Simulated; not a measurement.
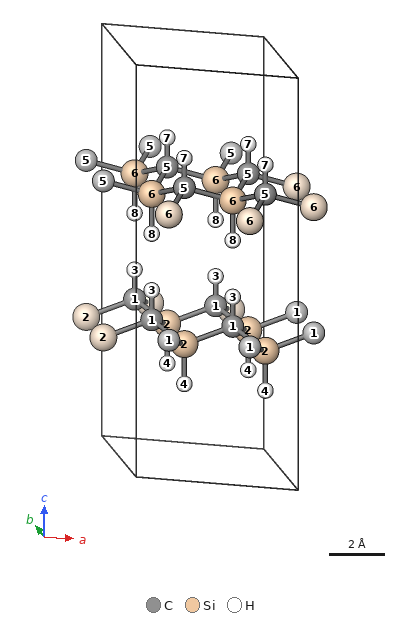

*The input geometry (ball-and-stick view of the 2 × 2 repeat of the cell, with the vacuum cut short, seen slightly off an axis; neighbours outside the cell are drawn fainter; atoms are numbered from 1 in the order of the input).*

## CH₂Si: single-point calculation

System: CH₂Si (slab, 8 atoms in the cell).
Method: DFT, RPBE, dispersion d3bj, plane waves, PAW, no spin polarisation.

Figures and captions count atoms from 1; the log counts them from 0 in places.

What the program printed
```
Engine: dft, aarch64-unknown-linux-gnu
Pseudopotentials: kind: paw
Pseudopotential: C, paw, valence charge 4, recommended cutoff 420 eV (normal), C.paw
Pseudopotential: Si, paw, valence charge 4, recommended cutoff 420 eV (normal), Si.paw
Pseudopotential: H, paw, valence charge 1, recommended cutoff 420 eV (normal), H.paw
Functional definition: RPBE
  parameter kappa = 0.804
  parameter beta = 0.06672455060314922
  exchange = rpbe_x(kappa = kappa, mu = beta*pi^2/3)
  correlation = pbe_c(beta = beta)
Crystal: 8 atoms, lattice volume = 199.810 Å³
Basis set: ecut = 420 eV, 3859 PW (Γ), exchange–correlation on 48×48×320 points (8 copies of the dense FFT grid, shifted against one another)
Bands: 18, of which v1, the nominal top of the filled ones, is band 10 counted from 1 (9 counted from 0)
Symmetry: 6 space group operations
Space group: P3m1 (ITA 156), of the structure as read, at distance tolerance 5.8e-5 Å
k-points: 12 of 81 (time reversal used)
Non-local potential: C, projectors of the file, l = 0: 2, l = 1: 2, l = 2: 1
Non-local potential: Si, projectors of the file, l = 0: 2, l = 1: 2, l = 2: 2
Non-local potential: H, projectors of the file, l = 0: 2, l = 1: 1
PAW form: soft (Blöchl's): semilocal exchange-correlation on the pseudo side does not see the compensation charge
PAW frozen core: C, regenerated for the run's functional, and the local potential with it (the file was generated under x = pbe(κ = 0.804, μ = 0.2195149727645171), c = pbe(β = 0.06672455060314922))
PAW frozen core: Si, regenerated for the run's functional, and the local potential with it (the file was generated under x = pbe(κ = 0.804, μ = 0.2195149727645171), c = pbe(β = 0.06672455060314922))
PAW one-centre angular grid: C, 110 points (default); XC on 64 Gauss nodes
PAW one-centre angular grid: Si, 110 points (default); XC on 64 Gauss nodes
PAW one-centre angular grid: H, 110 points (default); XC on 64 Gauss nodes
Initial density: superposition of atomic densities (neutral atoms: chi_scale 0, normalization atom), corrected by the library's trained network
Initial wavefunctions: pseudopotential atomic-orbital guess
Functional: x = rpbe, c = pbe(β = 0.06672455060314922)
SCF iter   1: F=—  HF=-1850.383714 eV  |F-HF|=—  |Δ(HF+E_count)|=         —  Δρ=3.49e-3  dr2=4.95e-2  ethr=1.77e-3  p=0.088 e·Å  D=7.96e-2 V/Å  ΔV_dip=-1.90 eV  dr2_dipole=6.21e-3  V_vac-E_F(+/−)=2.60/4.50 eV  ⟨swp⟩=8.2  Hψ=1582  notcnv=0  defer=1
efield: sawtooth ramp at fractional position 0.8464 (placed from the atoms, in the widest stretch of the axis that holds none; the zero of the levels goes with the place), width 0.0400; the density the first Hamiltonian is built on has a dipole p = 0.088 e·Å; the dipole correction subtracts the counter field D = 7.96e-2 V/Å, which shifts the + side's vacuum level by -1.90 eV against the − side's; the planar-averaged density in the ramp window peaks in size at 3.4e-5 e/Å³
preconditioner: auto → none  [insulator: Δε(μ)=3.122 eV  Ē_g=11.912 eV  σ=0.050 eV  W_gap=1.00  n_scr=14 (ndim 8)  ℏωp=11.7 eV  f_vac=0.546  D(μ)=0.00/eV (n_scr^D=0)  ε∞_Penn≈2.0]
SCF iter   2: F=—  HF=-1850.365736 eV  |F-HF|=—  |Δ(HF+E_count)|=   1.80e-2  Δρ=1.61e-3  dr2=7.80e-3  ethr=2.47e-4  p=0.146 e·Å  D=1.33e-1 V/Å  ΔV_dip=-3.16 eV  dr2_dipole=1.40e-4  V_vac-E_F(+/−)=1.96/5.13 eV  ⟨swp⟩=3.6  Hψ=475  notcnv=0  defer=41
SCF iter   3: F=—  HF=-1850.365236 eV  |F-HF|=—  |Δ(HF+E_count)|=   5.00e-4  Δρ=6.71e-4  dr2=3.71e-3  ethr=3.90e-5  p=0.157 e·Å  D=1.42e-1 V/Å  ΔV_dip=-3.39 eV  dr2_dipole=2.52e-4  V_vac-E_F(+/−)=1.78/5.16 eV  ⟨swp⟩=2.5  Hψ=363  notcnv=0  defer=41
SCF iter   4: F=—  HF=-1850.364764 eV  |F-HF|=—  |Δ(HF+E_count)|=   4.72e-4  Δρ=3.95e-4  dr2=1.02e-3  ethr=1.85e-5  p=0.167 e·Å  D=1.51e-1 V/Å  ΔV_dip=-3.61 eV  dr2_dipole=3.27e-5  V_vac-E_F(+/−)=1.73/5.34 eV  ⟨swp⟩=2.4  Hψ=329  notcnv=0  defer=41
SCF iter   5: F=—  HF=-1850.364655 eV  |F-HF|=—  |Δ(HF+E_count)|=   1.09e-4  Δρ=1.46e-4  dr2=6.92e-5  ethr=5.08e-6  p=0.166 e·Å  D=1.50e-1 V/Å  ΔV_dip=-3.58 eV  dr2_dipole=3.30e-7  V_vac-E_F(+/−)=1.71/5.30 eV  ⟨swp⟩=1.9  Hψ=261  notcnv=0  defer=40
SCF iter   6: F=—  HF=-1850.364693 eV  |F-HF|=—  |Δ(HF+E_count)|=   3.80e-5  Δρ=4.40e-5  dr2=4.86e-6  ethr=3.46e-7  p=0.166 e·Å  D=1.50e-1 V/Å  ΔV_dip=-3.59 eV  dr2_dipole=8.72e-7  V_vac-E_F(+/−)=1.70/5.29 eV  ⟨swp⟩=2.5  Hψ=306  notcnv=0  defer=40
SCF iter   7: F=—  HF=-1850.364698 eV  |F-HF|=—  |Δ(HF+E_count)|=   4.46e-6  Δρ=1.88e-5  dr2=1.41e-6  ethr=2.43e-8  p=0.166 e·Å  D=1.50e-1 V/Å  ΔV_dip=-3.58 eV  dr2_dipole=3.68e-7  V_vac-E_F(+/−)=1.70/5.28 eV  ⟨swp⟩=2.1  Hψ=282  notcnv=0  defer=40
SCF iter   8: F=-1850.364698 eV  HF=-1850.364698 eV  |F-HF|=1.90e-7  |Δ(HF+E_count)|=   5.94e-8  Δρ=8.97e-6  dr2=7.97e-8  ethr=5.00e-10  p=0.166 e·Å  D=1.50e-1 V/Å  ΔV_dip=-3.58 eV  dr2_dipole=1.49e-10  V_vac-E_F(+/−)=1.70/5.28 eV  ⟨swp⟩=14.4  Hψ=1581  notcnv=0
SCF 1 converged in 8 iterations: F = -1850.364698 eV  dr2 = 7.97e-8
  greatest PAW one-centre occupation: 0.650 electrons in one spin orbital (limit 2), on the C atom at site 0 (counted from 0), in its partial waves of l = 0
```

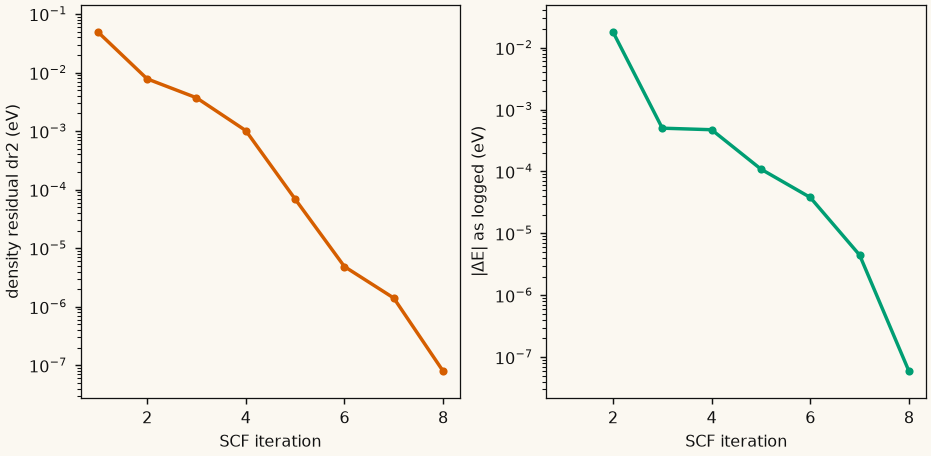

*Convergence of the self-consistent field: density residual dr2 and size of the energy change against the SCF iteration.*

The residual falls at every step.

```
SCF converged after 8 iterations
Free energy (F): -1850.364698 eV
Harris-Foulkes:  -1850.364698 eV  (|F-HF|=1.90e-7)
Internal energy: -1850.364698 eV  (E = F + TS)
E sigma→0 (E₀):  -1850.364698 eV
Fermi energy:    -0.151409 eV
Dipole field:    D = 0.150152 V/Å  (p = 0.165801 e·Å, saw-weighted, corrected)
Work function:   Φ+ = 1.7026 eV   Φ− = 5.2850 eV
Levels:          The Fermi level and band energies are counted from a zero that moves with the ramp; work functions are not
--- Per-component energies (eV) ---
  E_band       = -144.241743
  E_kinetic    = 323.162605
  E_local      = -6700.962418  (includes V_loc(G=0)·N_el)
  E_nonlocal   = 108.944894
  E_hartree    = 3203.864075
  E_xc         = -246.228136
  E_vxc        = -262.732997  (∫ρ·V_xc dr)
  E_paw        = -1234.725519  (= ΣΔE_a)
  E_vpaw       = -19.934319  (= ΣTr[D̂ρ^β])
  E_aug_tail   = -0.005180  (compensation charges beyond the density's cutoff)
  E_efield     = 0.012448  (sawtooth field / dipole correction)
  E_vefield    = -0.442376  (∫n·V_field dr)
  E_ewald      = 2698.767577
  E_disp       = -3.117447  (pairwise vdW)
  E_core_change = -0.077595  (= ΣΔE_core)
  E_smearing   = -0.000000  (= −TS)
  E_closure    = -0.000000  (closes the sum)
  Σ components = -1850.364698   (vs F -1850.364698, Δ=0.00e0)
--- Forces (eV/Å), atoms counted from 1 ---
  atom   1  C     -0.00000000     0.00000000     0.06272769
  atom   2  Si     0.00000000     0.00000000    -0.01003390
  atom   3  H     -0.00000000     0.00000000    -0.12371160
  atom   4  H      0.00000000     0.00000000     0.05488696
  atom   5  C      0.00000000     0.00000000     0.02979478
  atom   6  Si     0.00000000     0.00000000    -0.01980000
  atom   7  H     -0.00000000     0.00000000    -0.08109183
  atom   8  H      0.00000000     0.00000000     0.08750690
  max |Σ_I F_I| component: 2.79e-4 eV/Å
--- Band table (eV; the first three rows and the last of 12) ---
  k-point 0: bands = ["-16.3375", "-14.5550", "-9.9307", "-8.1386", "-5.2960", "-3.3961", "-2.8507", "-2.8507", "-1.0639", "-1.0639", "0.7601", "2.3948", "2.9996", "3.6694", "4.4053", "4.6353", "4.7849", "5.2867"]
  k-point 1: bands = ["-16.1487", "-14.3665", "-9.7943", "-8.0031", "-5.2438", "-3.7806", "-3.3477", "-3.1003", "-1.9897", "-1.3135", "0.9823", "2.6362", "3.4586", "3.8542", "4.5177", "4.7286", "5.0456", "5.2870"]
  k-point 2: bands = ["-15.6021", "-13.8204", "-9.4504", "-7.6618", "-5.7077", "-5.0106", "-3.8906", "-3.6383", "-3.1473", "-1.8517", "1.5913", "2.8412", "3.3981", "3.9909", "4.6588", "5.0712", "5.2696", "5.8005"]
  k-point 11: bands = ["-13.4065", "-11.6312", "-9.5617", "-7.7644", "-7.3684", "-6.8189", "-5.5817", "-5.3272", "-4.7775", "-3.2307", "2.5077", "4.3373", "4.3770", "4.3876", "6.2789", "6.2794", "6.7088", "7.3412"]
```

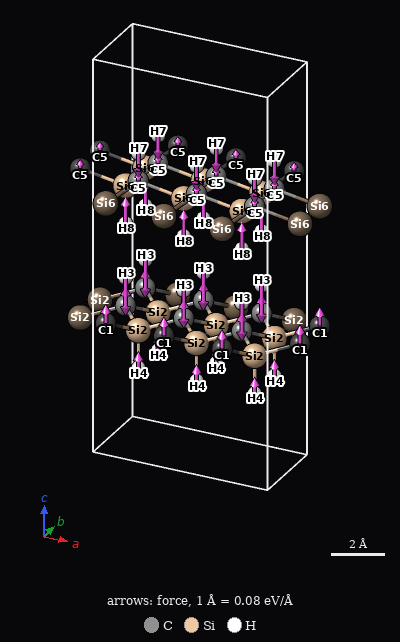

*Forces on the atoms as pink arrows (ball-and-stick view of the 3 × 2 repeat of the cell, with the vacuum cut short, seen slightly off an axis; neighbours outside the cell are drawn fainter; atoms are numbered from 1 in the order of the input).*

The largest act on H3 (0.12 eV/Å); H8 (0.09 eV/Å); H7 (0.08 eV/Å); C1 (0.06 eV/Å), among others. The geometry is not a stationary point of this energy.

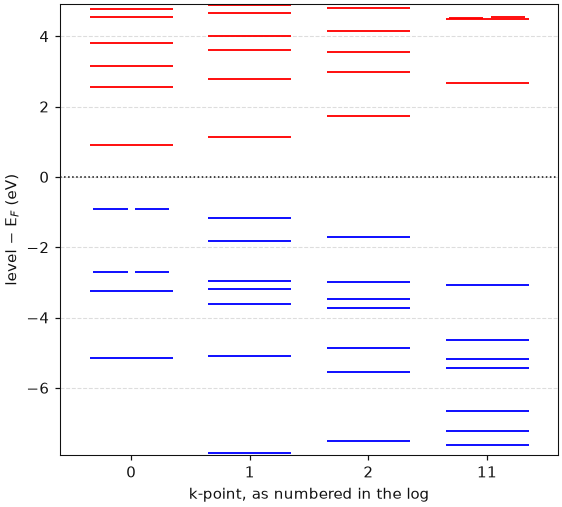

*Kohn–Sham levels near the Fermi level (dotted) at the few k-points that the log prints; levels within 0.02 eV of each other stand side by side.*

Among these points the highest filled and lowest empty levels are 1.82 eV apart, which is the gap on the mesh.

This output came from the following input.

Input
```yaml
crystal:
  lattice:
    - [3.1097591891, 0.0, 0.0]
    - [-1.5548795945, 2.6931304574, 0.0]
    - [0.0, 0.0, 23.8580033792]
  atoms:
    - { symbol: C, position: [0.3333333333, 0.6666666667, 0.275449693] }
    - { symbol: Si, position: [0.6666666667, 0.3333333333, 0.2513140975] }
    - { symbol: H, position: [0.3333333333, 0.6666666667, 0.3217927365] }
    - { symbol: H, position: [0.6666666667, 0.3333333333, 0.1886159512] }
    - { symbol: C, position: [0.6666666667, 0.3333333333, 0.4977160316] }
    - { symbol: Si, position: [0.3333333333, 0.6666666667, 0.4735341787] }
    - { symbol: H, position: [0.6666666667, 0.3333333333, 0.5440845371] }
    - { symbol: H, position: [0.3333333333, 0.6666666667, 0.4108935929] }
basis:
  ecutwfc: 420
kpoints:
  mp_grid: { grid: [9, 9, 1] }
hamiltonian:
  xc: rpbe
  dispersion: d3bj
scf:
  occupations: { method: gaussian, width: 0.05 }
  lower_state_search: light
output:
  forces: true
  eigenvalues: true
efield:
  axis: 3
  dipole_correction: true
  ramp_width: 0.04
```

Command:
```bash
dft run input.yaml --threads 1 --pin off --max-ram 3072MiB --backend cpu --events-out ev --progress --plain --runs-dir out
```

Results in brief

```tsv
quantity	value
outcome	converged
electrons treated	20
free energy	−1850.3647 eV
Fermi energy	−0.151 eV
gap on the k-point mesh	1.82 eV
largest force (length of the vector)	0.124 eV/Å
hardware	1 thread of Arm Neoverse N1, 98 GiB of memory available, shared host
wall time	11 s
peak memory	0.35 GiB
```

Notes

Settings chosen away from the usual ones: scf.lower_state_search set to light; hamiltonian.xc set to rpbe (from pbe).
